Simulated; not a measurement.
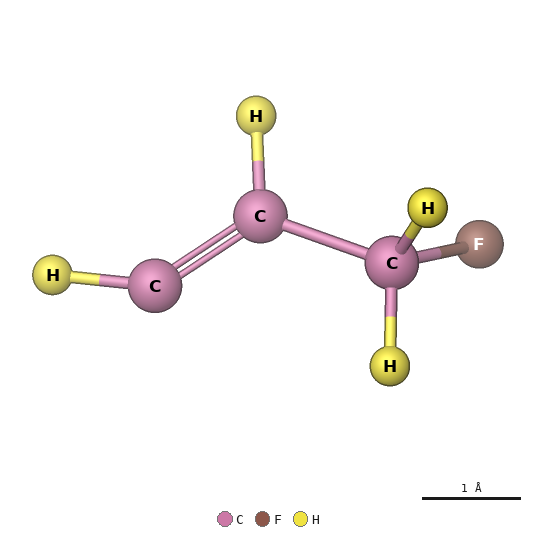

Distant atoms are faded towards the background colour. The species is neutral and a spin doublet. The computed structure is the end point of a PBE0-D4/def2-TZVP optimisation. No frequency run is at hand to confirm it as a minimum. Masses are those of the most abundant isotopes; constants are for the rigid equilibrium geometry.

Classify the rotor and give the rotational constants (GHz).

Answer. An asymmetric top (C1): A = 31.6, B = 4.47, C = 4.31 GHz. Ray's parameter κ is −0.99, close to the prolate limit.

Time and hardware: the calculation behind this (8 atoms in its input) took 11 s of wall time on 4 threads (processor not recorded). The program was a development build.
